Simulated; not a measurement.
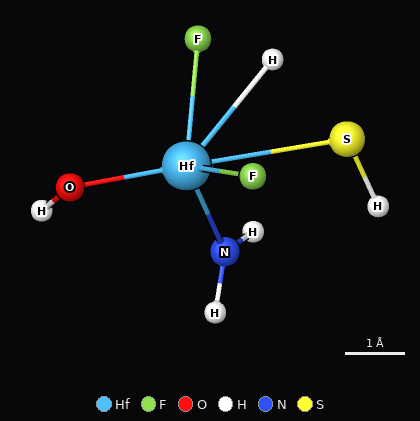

*The input geometry (ball-and-stick view, seen at a tilt). Sticks mark near contacts.*

Run report: HfNH5SOF2, geometry relaxation (part 1 of 2)

The run: geometry relaxation of HfNH5SOF2. Method and program: RKS B3LYP-D4/def2-SVP.

The input holds or restrains some coordinates. It belongs to a series of runs on one base structure; here: pulled along the bonds that form and break, towards end A.

## Input
```yaml
crystal:
  periodic: [false, false, false]
  atoms:
    - { symbol: Hf, position_ang: [0.0, 0.0, 0.0] }
    - { symbol: F, position_ang: [0.0, 0.0, 2.33] }
    - { symbol: O, position_ang: [1.952, 0.0, -0.6893] }
    - { symbol: H, position_ang: [2.2684, -0.9521, -0.806] }
    - { symbol: F, position_ang: [-0.9326, 1.6157, -0.6593] }
    - { symbol: "N", position_ang: [-1.0409, -1.8034, -0.7359] }
    - { symbol: H, position_ang: [-1.5759, -2.4197, -0.0595] }
    - { symbol: H, position_ang: [-1.0055, -2.0526, -1.7656] }
    - { symbol: S, position_ang: [-2.7046, 0.0, 0.8987] }
    - { symbol: H, position_ang: [-3.4602, -0.8728, 0.1067] }
    - { symbol: H, position_ang: [-1.3065, 0.0, 2.1468] }
basis:
  gaussian: { orbitals: def2-SVP }
hamiltonian:
  xc: b3lyp
  dispersion: d4
relax:
  f_tol: 0.15
  max_steps: 25
  restrain:
    - { distance: [0, 8], at: 3.75, k: 30.0 }
    - { distance: [10, 1], at: 2.12, k: 30.0 }
    - { distance: [0, 1], at: 1.98, k: 30.0 }
    - { distance: [10, 8], at: 1.4, k: 30.0 }
output:
  orbitals: {}
```

Run as:
```bash
dft run input.yaml --threads 4 --pin off --max-ram 5120MiB --backend cpu --events-out ev --progress --plain --runs-dir out
```

## Log
```
The last accepted step is kept in [file] (removed where the run ends without a failure and the disk answers)
Engine: dft, aarch64-unknown-linux-gnu
Functional definition: B3LYP
  parameter a0 = 0.2
  parameter ax = 0.72
  parameter ac = 0.81
  exchange = (1 - a0 - ax)*slater_x + ax*b88_x + a0*exact_x
  correlation = (1 - ac)*vwn_rpa_c + ac*lyp_c
1367 factors; integrals over basis functions are off by at most 3.5e-4 eV
mean field evaluation 1: about -21171.3948 eV, gradient 9.3e1 eV
mean field evaluation 2: about -20996.8267 eV, gradient 2.8e2 eV
mean field evaluation 4: about -21187.8213 eV, gradient 2.0e1 eV
mean field evaluation 8: about -21188.6226 eV, gradient 7.3e-1 eV
mean field evaluation 16: about -21188.6239 eV, gradient 2.1e-4 eV
mean field -21188.62391943 eV, -778.6675668738 hartree, gradient 3.7e-5 eV, S^2 0.000000; 0 other end points of the search recorded, 0 dependent functions left out
the calculation of the forces begins
reference -21188.62426620 eV, -778.6675796175 hartree; 33, 33 occupied and 98, 98 virtual orbitals, 1367 factors
relax step   1: F+E_penalty+E_count = -21188.99669990 eV  Δ(F+E_penalty+E_count) = +0.000e0 eV  max|allowed force component| = 2.430e0 eV/Å  E_restraint = 26.97690563 eV  max|allowed force component, restraints' pulls added| = 3.395e1 eV/Å  Δτ_max = 0.0000 Å  (31 SCF iters, accepted)
  distance Hf 0 - S 8 = 2.8500 Å
  distance H 10 - F 1 = 1.3193 Å
  distance Hf 0 - F 1 = 2.3300 Å
  distance H 10 - S 8 = 1.8741 Å
these checks for a lower state are left out or cut short: starts, cluster_reference, orbital_swaps, neighbouring_geometries, increment
1367 factors; integrals over basis functions are off by at most 5.1e-4 eV
mean field -21188.91868222 eV, -778.6783992067 hartree, gradient 1.1e-5 eV, S^2 0.000000; 0 other end points of the search recorded, 0 dependent functions left out
[... from here on the field's lines of each further geometry are left out, up to the last ...]
relax step   2: F+E_penalty+E_count = -21189.28598353 eV  Δ(F+E_penalty+E_count) = -2.893e-1 eV  max|allowed force component| = 4.866e0 eV/Å  E_restraint = 12.18320535 eV  max|allowed force component, restraints' pulls added| = 2.427e1 eV/Å  Δτ_max = 0.1948 Å  (38 SCF iters, accepted)
relax step   3: F+E_penalty+E_count = -21190.09250001 eV  Δ(F+E_penalty+E_count) = -8.065e-1 eV  max|allowed force component| = 6.008e0 eV/Å  E_restraint = 4.02729889 eV  max|allowed force component, restraints' pulls added| = 1.245e1 eV/Å  Δτ_max = 0.1949 Å  (37 SCF iters, accepted)
relax step   4: F+E_penalty+E_count = -21191.33444904 eV  Δ(F+E_penalty+E_count) = -1.242e0 eV  max|allowed force component| = 4.986e0 eV/Å  E_restraint = 0.70575752 eV  max|allowed force component, restraints' pulls added| = 4.613e0 eV/Å  Δτ_max = 0.1948 Å  (36 SCF iters, accepted)
relax step   5: F+E_penalty+E_count = -21192.35239984 eV  Δ(F+E_penalty+E_count) = -1.018e0 eV  max|allowed force component| = 1.551e0 eV/Å  E_restraint = 0.07097669 eV  max|allowed force component, restraints' pulls added| = 1.838e0 eV/Å  Δτ_max = 0.1948 Å  (34 SCF iters, accepted)
relax step   6: F+E_penalty+E_count = -21192.75445293 eV  Δ(F+E_penalty+E_count) = -4.021e-1 eV  max|allowed force component| = 8.961e-1 eV/Å  E_restraint = 0.01102451 eV  max|allowed force component, restraints' pulls added| = 5.257e-1 eV/Å  Δτ_max = 0.2000 Å  (34 SCF iters, accepted)
relax step   7: F+E_penalty+E_count = -21192.86063410 eV  Δ(F+E_penalty+E_count) = -1.062e-1 eV  max|allowed force component| = 6.709e-1 eV/Å  E_restraint = 0.01015840 eV  max|allowed force component, restraints' pulls added| = 2.436e-1 eV/Å  Δτ_max = 0.2000 Å  (35 SCF iters, accepted)
relax step   8: F+E_penalty+E_count = -21192.91495042 eV  Δ(F+E_penalty+E_count) = -5.432e-2 eV  max|allowed force component| = 6.216e-1 eV/Å  E_restraint = 0.01213156 eV  max|allowed force component, restraints' pulls added| = 3.567e-1 eV/Å  Δτ_max = 0.2000 Å  (36 SCF iters, accepted)
relax step   9: F+E_penalty+E_count = -21192.90192101 eV  Δ(F+E_penalty+E_count) = +1.303e-2 eV  max|allowed force component| = 9.494e-1 eV/Å  E_restraint = 0.01538314 eV  max|allowed force component, restraints' pulls added| = 9.494e-1 eV/Å  Δτ_max = 0.1924 Å  (30 SCF iters, rejected (line search))
relax step  10: F+E_penalty+E_count = -21192.93456800 eV  Δ(F+E_penalty+E_count) = -1.962e-2 eV  max|allowed force component| = 6.069e-1 eV/Å  E_restraint = 0.01074024 eV  max|allowed force component, restraints' pulls added| = 1.778e-1 eV/Å  Δτ_max = 0.0962 Å  (30 SCF iters, accepted)
relax step  11: F+E_penalty+E_count = -21192.94474730 eV  Δ(F+E_penalty+E_count) = -1.018e-2 eV  max|allowed force component| = 5.933e-1 eV/Å  E_restraint = 0.01003904 eV  max|allowed force component, restraints' pulls added| = 1.176e-1 eV/Å  Δτ_max = 0.1000 Å  (30 SCF iters, accepted)
relax step  12: F+E_penalty+E_count = -21192.94856907 eV  Δ(F+E_penalty+E_count) = -3.822e-3 eV  max|allowed force component| = 5.847e-1 eV/Å  E_restraint = 0.00883225 eV  max|allowed force component, restraints' pulls added| = 3.887e-1 eV/Å  Δτ_max = 0.1484 Å  (30 SCF iters, accepted)
relax step  13: F+E_penalty+E_count = -21192.95523758 eV  Δ(F+E_penalty+E_count) = -6.669e-3 eV  max|allowed force component| = 5.894e-1 eV/Å  E_restraint = 0.00907717 eV  max|allowed force component, restraints' pulls added| = 2.707e-1 eV/Å  Δτ_max = 0.0710 Å  (30 SCF iters, accepted)
relax step  14: F+E_penalty+E_count = -21192.96279001 eV  Δ(F+E_penalty+E_count) = -7.552e-3 eV  max|allowed force component| = 5.612e-1 eV/Å  E_restraint = 0.00894349 eV  max|allowed force component, restraints' pulls added| = 2.944e-1 eV/Å  Δτ_max = 0.2000 Å  (30 SCF iters, accepted)
relax step  15: F+E_penalty+E_count = -21192.96774675 eV  Δ(F+E_penalty+E_count) = -4.957e-3 eV  max|allowed force component| = 5.616e-1 eV/Å  E_restraint = 0.00821034 eV  max|allowed force component, restraints' pulls added| = 1.220e-1 eV/Å  Δτ_max = 0.1804 Å  (29 SCF iters, accepted)
relax step  16: F+E_penalty+E_count = -21192.95600858 eV  Δ(F+E_penalty+E_count) = +1.174e-2 eV  max|allowed force component| = 7.007e-1 eV/Å  E_restraint = 0.00618812 eV  max|allowed force component, restraints' pulls added| = 7.007e-1 eV/Å  Δτ_max = 0.1913 Å  (30 SCF iters, rejected (line search))
relax step  17: F+E_penalty+E_count = -21192.97284100 eV  Δ(F+E_penalty+E_count) = -5.094e-3 eV  max|allowed force component| = 5.617e-1 eV/Å  E_restraint = 0.00834542 eV  max|allowed force component, restraints' pulls added| = 1.802e-1 eV/Å  Δτ_max = 0.0929 Å  (30 SCF iters, accepted)
relax step  18: F+E_penalty+E_count = -21192.98148898 eV  Δ(F+E_penalty+E_count) = -8.648e-3 eV  max|allowed force component| = 5.679e-1 eV/Å  E_restraint = 0.00832387 eV  max|allowed force component, restraints' pulls added| = 1.138e-1 eV/Å  Δτ_max = 0.0999 Å  (30 SCF iters, accepted)
relax step  19: F+E_penalty+E_count = -21192.98073169 eV  Δ(F+E_penalty+E_count) = +7.573e-4 eV  max|allowed force component| = 6.443e-1 eV/Å  E_restraint = 0.00709036 eV  max|allowed force component, restraints' pulls added| = 6.443e-1 eV/Å  Δτ_max = 0.1442 Å  (30 SCF iters, accepted)
relax step  20: F+E_penalty+E_count = -21192.99713829 eV  Δ(F+E_penalty+E_count) = -1.641e-2 eV  max|allowed force component| = 5.572e-1 eV/Å  E_restraint = 0.00737854 eV  max|allowed force component, restraints' pulls added| = 2.516e-1 eV/Å  Δτ_max = 0.2000 Å  (35 SCF iters, accepted)
relax step  21: F+E_penalty+E_count = -21192.99897295 eV  Δ(F+E_penalty+E_count) = -1.835e-3 eV  max|allowed force component| = 8.186e-1 eV/Å  E_restraint = 0.00752200 eV  max|allowed force component, restraints' pulls added| = 8.186e-1 eV/Å  Δτ_max = 0.1978 Å  (30 SCF iters, accepted)
relax step  22: F+E_penalty+E_count = -21193.03295422 eV  Δ(F+E_penalty+E_count) = -3.398e-2 eV  max|allowed force component| = 5.099e-1 eV/Å  E_restraint = 0.00840296 eV  max|allowed force component, restraints' pulls added| = 2.519e-1 eV/Å  Δτ_max = 0.2000 Å  (29 SCF iters, accepted)
relax step  23: F+E_penalty+E_count = -21193.02920675 eV  Δ(F+E_penalty+E_count) = +3.747e-3 eV  max|allowed force component| = 6.399e-1 eV/Å  E_restraint = 0.00788287 eV  max|allowed force component, restraints' pulls added| = 5.405e-1 eV/Å  Δτ_max = 0.1124 Å  (29 SCF iters, rejected (line search))
the calculation of the forces begins
reference -21192.69829265 eV, -778.8172973280 hartree; 33, 33 occupied and 98, 98 virtual orbitals, 1367 factors
relax step  24: F+E_penalty+E_count = -21193.03670364 eV  Δ(F+E_penalty+E_count) = -3.749e-3 eV  max|allowed force component| = 5.325e-1 eV/Å  E_restraint = 0.00817576 eV  max|allowed force component, restraints' pulls added| = 5.102e-2 eV/Å  Δτ_max = 0.0545 Å  (31 SCF iters, accepted)
  distance Hf 0 - S 8 = 3.7472 Å
  distance H 10 - F 1 = 2.1218 Å
  distance Hf 0 - F 1 = 1.9674 Å
  distance H 10 - S 8 = 1.3806 Å
1367 factors; integrals over basis functions are off by at most 6.5e-4 eV
mean field evaluation 192: about -21111.0122 eV, gradient 2.0e2 eV
```

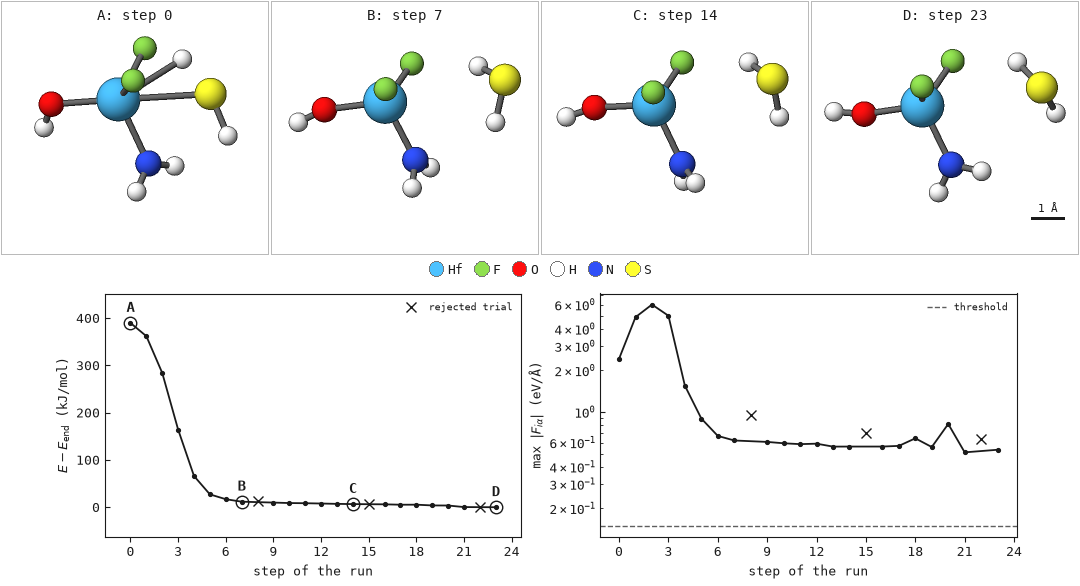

*Frames of the restrained relaxation (ball-and-stick view, seen on its broad side) above the curves, on which the letters mark them (the first geometry is step 0 here and step 1 in the log).*

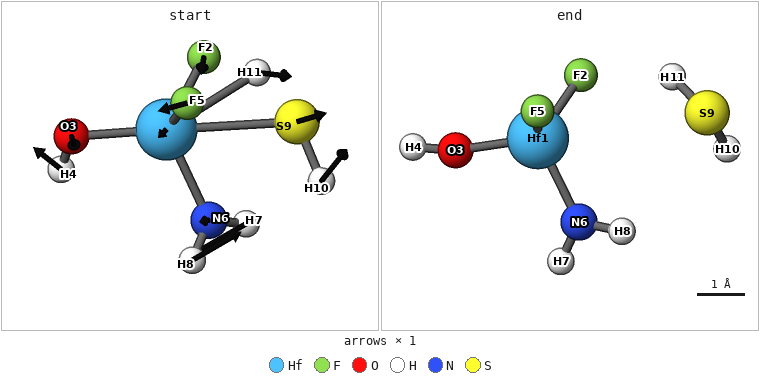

*Before (left) and after (right) the restrained relaxation, at one scale (ball-and-stick view, seen on its broad side). The black arrows give the displacements, at true length.*

H7 moves most after the best rigid fit: 1.69 Å. Largest moves by element: H 1.69 Å, S 0.70 Å, F 0.67 Å, O 0.63 Å, Hf 0.27 Å, N 0.27 Å. Among the contacts that change: Hf1–S9 2.850 → 3.747 Å, Hf1–H11 2.513 → 3.216 Å, S9–H11 1.874 → 1.381 Å, Hf1–F2 2.330 → 1.967 Å. New bonds form: S9–H11 (1.87 → 1.38 Å). Bonds break: Hf1–S9 (2.85 → 3.75 Å). Among the angles that change: Hf1–O3–H4 109.5° → 166.5°, H7–N6–H8 120.0° → 109.1°, Hf1–N6–H7 120.0° → 127.8°. Over 23 geometry steps the energy falls by 389.8 kJ/mol. The largest force component goes from 2.4 to 0.53 eV/Å. The line search rejected the trial steps at points 8, 15, 22 (counted from 0) and went back. (Atoms are counted from 1 in the order of the input.)

```
mean field -21192.69795304 eV, -778.8172848478 hartree, gradient 1.0e-5 eV, S^2 0.000000; 1 other end points of the search recorded, 0 dependent functions left out
the calculation of the forces begins
reference -21192.69829265 eV, -778.8172973280 hartree; 33, 33 occupied and 98, 98 virtual orbitals, 1367 factors
Total energy: -21193.03704324 eV, -778.8297461827 hartree
Atom 0 at     0.165358    -0.160298    -0.145502 Å, force    -0.128440     0.039135     0.388948 eV/Å
Atom 1 at    -0.159856     0.037247     1.784769 Å, force     0.122790    -0.043236    -0.374246 eV/Å
Atom 2 at     2.009069    -0.598528    -0.468541 Å, force     0.012464     0.028248     0.013259 eV/Å
Atom 3 at     2.962722    -0.603236    -0.566659 Å, force    -0.031967    -0.010596    -0.003720 eV/Å
Atom 4 at    -0.338867     1.491336    -1.008662 Å, force    -0.000198    -0.005721     0.013901 eV/Å
Atom 5 at    -0.876879    -1.726474    -0.914141 Å, force    -0.008817    -0.023336    -0.006600 eV/Å
Atom 6 at    -0.506976    -2.576180    -1.336273 Å, force     0.004411     0.003628     0.000264 eV/Å
Atom 7 at    -1.894246    -1.738042    -0.977259 Å, force    -0.006485     0.003072    -0.002825 eV/Å
Atom 8 at    -3.357520     0.197573     1.080417 Å, force     0.532470    -0.014945     0.322969 eV/Å
Atom 9 at    -3.546808    -1.104779     1.403934 Å, force     0.018210     0.051019    -0.013272 eV/Å
Atom 10 at    -2.261799     0.296481     1.914516 Å, force    -0.514439    -0.027266    -0.338676 eV/Å
Dipole moment:     0.301460    -0.582072    -0.098398 e Å
```

## Trajectory as extended XYZ (Å, eV, eV/Å), 24 frames, from step=1 to step=24
```
11
Properties=species:S:1:pos:R:3:forces:R:3 step=1 energy=-21188.99670
Hf    0.0000    0.0000    0.0000   -2.4304  -0.5975  -0.0913
F     0.0000    0.0000    2.3300   -1.7582   0.1789  -2.3201
O     1.9520    0.0000   -0.6893   -1.6038  -1.9598   0.5774
H     2.2684   -0.9521   -0.8060   -0.1955   1.7033   0.0485
F    -0.9326    1.6157   -0.6593    1.9140  -1.0423  -0.0009
N    -1.0409   -1.8034   -0.7359    2.0256   1.2543   0.0325
H    -1.5759   -2.4197   -0.0595    0.6793   0.8123  -1.6401
H    -1.0055   -2.0526   -1.7656   -0.2899  -0.2578   1.7599
S    -2.7046    0.0000    0.8987    0.0053   1.1879   1.0250
H    -3.4602   -0.8728    0.1067    1.2015  -0.1792   1.1432
H    -1.3065    0.0000    2.1468    0.4522  -1.1003  -0.5343
11
Properties=species:S:1:pos:R:3:forces:R:3 step=2 energy=-21189.28598
Hf    0.1362   -0.0022    0.0145   -4.8664  -0.0682   1.2224
F     0.0944    0.0018    2.2428   -0.2988   0.0291  -2.7933
O     1.9511   -0.0108   -0.6882    0.1004  -1.3713  -0.0678
H     2.2695   -0.9438   -0.8068    0.1552   1.0421  -0.1025
F    -0.9054    1.5963   -0.6556    2.1629  -1.6153   0.3590
N    -1.0176   -1.7889   -0.7322    1.9165   1.4229   0.5046
H    -1.5680   -2.4094   -0.0748    0.7664   0.7994  -1.4155
H    -1.0070   -2.0541   -1.7508   -0.2145  -0.1321   1.4916
S    -2.8288    0.0124    1.0321    0.0188   1.5948   1.2188
H    -3.4475   -0.8742    0.1210    1.5904  -0.2639   1.3041
H    -1.4827   -0.0120    2.0647   -1.3309  -1.4374  -1.7214
11
Properties=species:S:1:pos:R:3:forces:R:3 step=3 energy=-21190.09250
Hf    0.2144   -0.0022    0.0378   -6.0076   0.0689   1.5704
F     0.2091    0.0033    2.1552    0.1533  -0.0706  -2.7220
O     1.9610   -0.0212   -0.6925    1.2206  -0.7548  -0.5358
H     2.2759   -0.9386   -0.8098    0.4655   0.3740  -0.2316
F    -0.8779    1.5738   -0.6488    2.1102  -1.6907   0.5455
N    -0.9953   -1.7709   -0.7236    1.6589   1.3316   0.7062
H    -1.5577   -2.3995   -0.0894    0.8016   0.7603  -1.1756
H    -1.0084   -2.0535   -1.7334   -0.1044   0.0211   1.3075
S    -2.9369    0.0363    1.1288   -0.3538   1.2214   1.0319
H    -3.4235   -0.8784    0.1389    1.8379   0.1027   1.4861
H    -1.6664   -0.0339    2.0034   -1.7821  -1.3641  -1.9826
11
Properties=species:S:1:pos:R:3:forces:R:3 step=4 energy=-21191.33445
Hf    0.2416   -0.0104    0.0410   -4.9857  -0.2097   0.5913
F     0.2649    0.0029    2.0467    0.1500  -0.1185  -1.5123
O     1.9892   -0.0333   -0.7062    0.9636  -0.2568  -0.4326
H     2.2990   -0.9410   -0.8205    0.6379  -0.1127  -0.2913
F    -0.8254    1.5351   -0.6342    1.5309  -1.1536   0.4155
N    -0.9555   -1.7400   -0.7051    1.2119   0.9549   0.5857
H    -1.5347   -2.3784   -0.1100    0.7124   0.6763  -0.7277
H    -1.0049   -2.0444   -1.7022    0.0572   0.2137   1.0057
S    -3.0919    0.0679    1.2425   -0.2626   0.0706   0.2108
H    -3.3690   -0.8738    0.1798    1.4857   0.7715   1.6442
H    -1.8191   -0.0695    1.9348   -1.5013  -0.8357  -1.4893
11
Properties=species:S:1:pos:R:3:forces:R:3 step=5 energy=-21192.35240
Hf    0.1795   -0.0532   -0.0105   -1.2432   0.0835   0.8354
F     0.2154   -0.0171    1.9581    0.0054  -0.1875  -0.7813
O     1.9941   -0.0585   -0.7189    0.0019  -0.3935  -0.0995
H     2.3504   -0.9497   -0.8431    0.4586   0.0751  -0.1922
F    -0.7516    1.5060   -0.6348    0.3160   0.0799  -0.1896
N    -0.8841   -1.7047   -0.6794    0.0632  -0.2591  -0.0730
H    -1.4866   -2.3326   -0.1210    0.4390   0.3711  -0.2229
H    -0.9803   -2.0120   -1.6612    0.1309   0.2153   0.4741
S    -3.2435    0.0899    1.3629    0.7997  -0.9799  -0.5692
H    -3.2829   -0.8403    0.2610    0.5316   1.1256   1.5506
H    -1.9162   -0.1127    1.8536   -1.5032  -0.1305  -0.7322
11
Properties=species:S:1:pos:R:3:forces:R:3 step=6 energy=-21192.75445
Hf    0.1127    0.0124   -0.0305   -0.3560  -0.3971   0.5428
F     0.1090   -0.0338    1.9313   -0.0007  -0.0577  -0.5635
O     1.9150   -0.1814   -0.7120    0.3745  -0.4408  -0.0891
H     2.4605   -0.9740   -0.8508   -0.0967   0.4531  -0.0074
F    -0.6595    1.5957   -0.7880    0.0462   0.2319  -0.1897
N    -0.8634   -1.6664   -0.7040   -0.0223   0.0880   0.0805
H    -1.4192   -2.3147   -0.1452    0.0927   0.0142   0.0552
H    -0.9293   -1.9831   -1.6728    0.0566   0.1001   0.0236
S    -3.3108    0.0682    1.4543    0.8300  -0.3978  -0.0801
H    -3.2129   -0.8197    0.4178   -0.0282   0.2697   0.2948
H    -2.0078   -0.1881    1.8664   -0.8961   0.1364  -0.0672
```

Cost: the B3LYP-D4/def2-SVP relaxation behind this (11 atoms in its input) took 71 s (wall time) on 4 threads of Arm Neoverse V2, with a peak memory of 0.34 GiB. The host was shared, and the program was a development build.
